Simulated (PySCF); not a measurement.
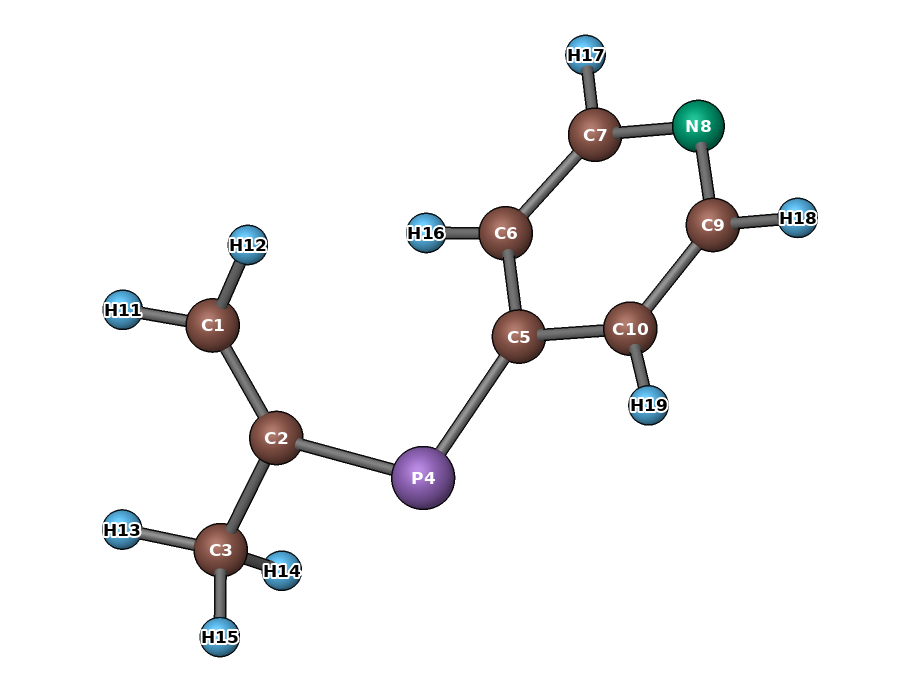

The questions are on isotropic NMR shieldings of the C atoms. Charge −1, singlet. The computed structure is the end point of a GFN2-xTB optimisation. No frequency run is at hand to confirm it as a minimum. Level of theory: GIAO PBE0/pcSseg-1 NMR shielding, non-relativistic, gas phase (PySCF 2.14.0).

Give the isotropic NMR shieldings of the C atoms atom by atom.

```csv
atom,σ (ppm)
C1,78.5
C2,18.3
C3,155.0
C5,5.3
C6,60.9
C7,36.2
C9,36.5
C10,60.6
```

The geometry is semi-empirical. Around P such bond lengths and angles can be off by a tenth of an ångström or more and by several degrees, and values that hang on the shape move with them.

The PBE0/pcSseg-1 NMR shielding run behind this (19 atoms in its input) needed 62 s of wall time on one thread of Arm Neoverse V1, with a peak memory of 1 GiB. The host was shared, so the time is rough.
